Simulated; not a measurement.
BH2OCl2F: several calculations on one system

Part 1: Relaxation

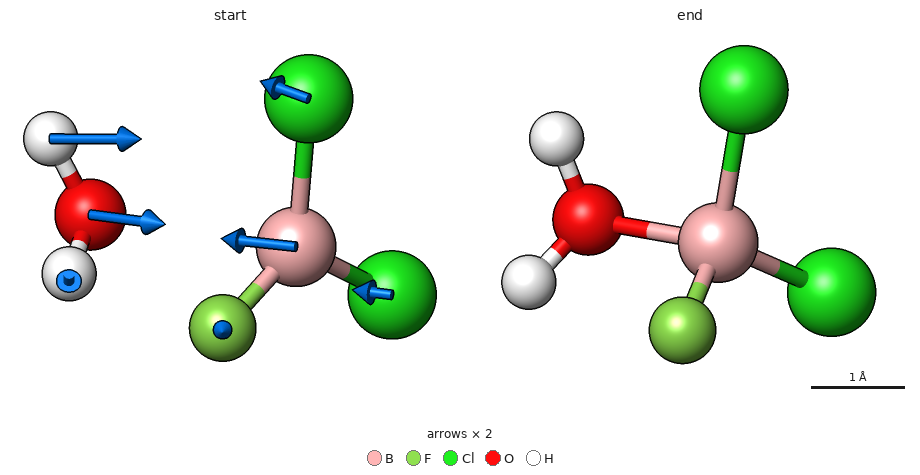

The structure of BH2OCl2F before (left) and after (right) a relaxation, at one scale. The blue arrows give the displacements, 2 times their true length.

The picture is a ball-and-stick view, seen at a tilt.

The run was meant to prepare an end point of a later path (reaction) calculation, from a guessed geometry; whether the relaxed structure still is that end point isn't judged here.

Method: RKS PBE0-D4/def2-SVPD. Settings: no spin polarisation; force threshold 0.03 eV/Å; at most 50 steps.

Summarise the run.

The largest move after the best rigid fit is that of an H atom, 0.55 Å. By element the largest moves are H 0.55 Å, O 0.49 Å, B 0.45 Å, Cl 0.32 Å, F 0.12 Å. Among the contacts that change: B–O 2.606 → 1.667 Å, B–Cl 1.753 → 1.833 Å, B–Cl 1.743 → 1.802 Å, B–F 1.324 → 1.358 Å. New bonds form, among them: B–O (2.61 → 1.67 Å). Bond angles that change, for instance: Cl–B–Cl 121.5° → 115.7°, F–B–Cl 119.4° → 114.9°, F–B–Cl 118.5° → 114.4°. Over 10 accepted moves (11 points after the start) the energy falls by 30.8 kJ/mol. Largest force component: 0.72 eV/Å at the start, 0.02 eV/Å at the end. The line search rejected the trial step at point 1 of the run, counted from 0. The run took 30 s on 4 threads of Arm Neoverse V1, with other jobs on the host, peak memory 0.38 GiB.

Part 2: Relaxation

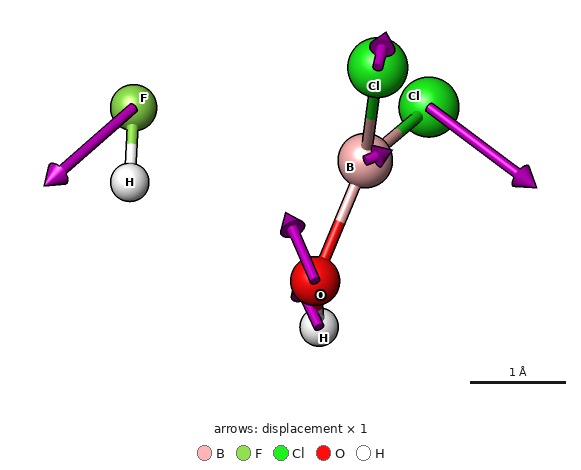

A relaxation of BH2OCl2F. The starting structure is drawn; purple arrows show the displacements, at their true length. The two geometries are superimposed by the best rigid fit.

Style: ball-and-stick. Shown at a tilt.

The run was meant to prepare an end point of a later path (reaction) calculation, from a guessed geometry; whether the relaxed structure still is that end point isn't judged here.

Theory: RKS PBE0-D4/def2-SVPD. Set-up: no spin polarisation; force threshold 0.03 eV/Å; at most 50 steps.

> What happened in the run?

A Cl atom moves most after the best rigid fit: 1.56 Å. Largest moves by element: Cl 1.56 Å, F 1.48 Å, O 0.98 Å, H 0.72 Å, B 0.34 Å. Some distances before and after: B–O 1.378 → 1.352 Å, F–H 0.923 → 0.932 Å, B–Cl 1.750 → 1.744 Å. Bond angles that change, for instance: B–O–H 112.0° → 114.8°. After 19 accepted moves (21 points after the start) the energy has fallen by 0.228 eV. Largest force component: 0.96 eV/Å at the start, 0.0081 eV/Å at the end. The line search rejected the trial steps at points 2, 5 of the run, counted from 0.

Limits of the set-up: the start holds two separate molecules, 2.2 Å apart at their closest, whose relative position is a soft coordinate.

Part 3: Path

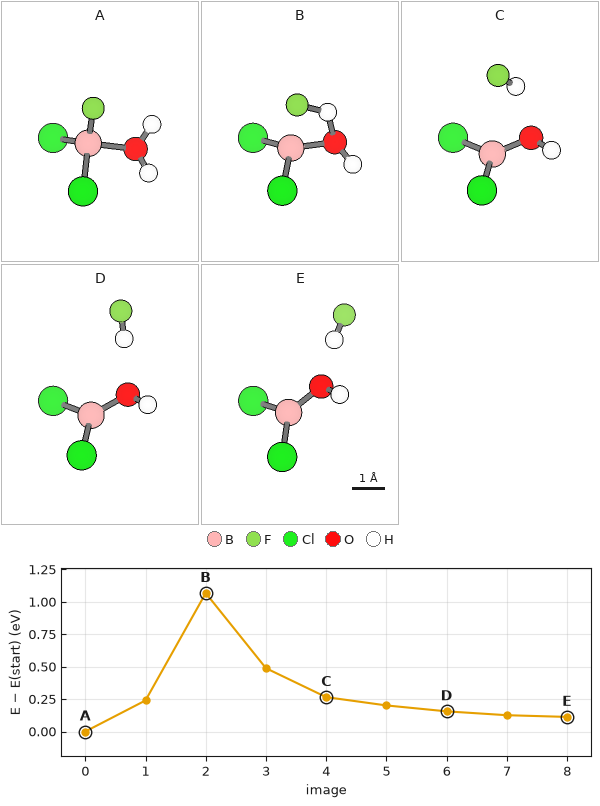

NEB run on BH2OCl2F. Images are numbered from 0 (start) to 8 (end). Frames A to E are images 0, 2, 4, 6, 8. A ball-and-stick model, seen at a tilt.

Theory: RKS PBE0-D4/def2-SVPD. Settings: 7 movable images; climbing image; force threshold 0.03 eV/Å; iteration limit 60; starting path through a guess of the saddle point.

Describe the mechanism and the energy profile.

Answer. The energy climbs by 1.07 eV to image 2 and then falls by 0.95 eV, so the end point sits at +0.11 eV. Breaking: B–F (1.36 → 3.74 Å), H–O (0.97 → 1.77 Å). Forming: F–H (2.30 → 0.93 Å). The band is converged. At the top, the vibrational analysis gives one imaginary mode (1034i cm⁻¹), as a transition state must have.

The run took 4.7 min on 4 threads of Arm Neoverse V1, on a shared host, peak memory 0.4 GiB.
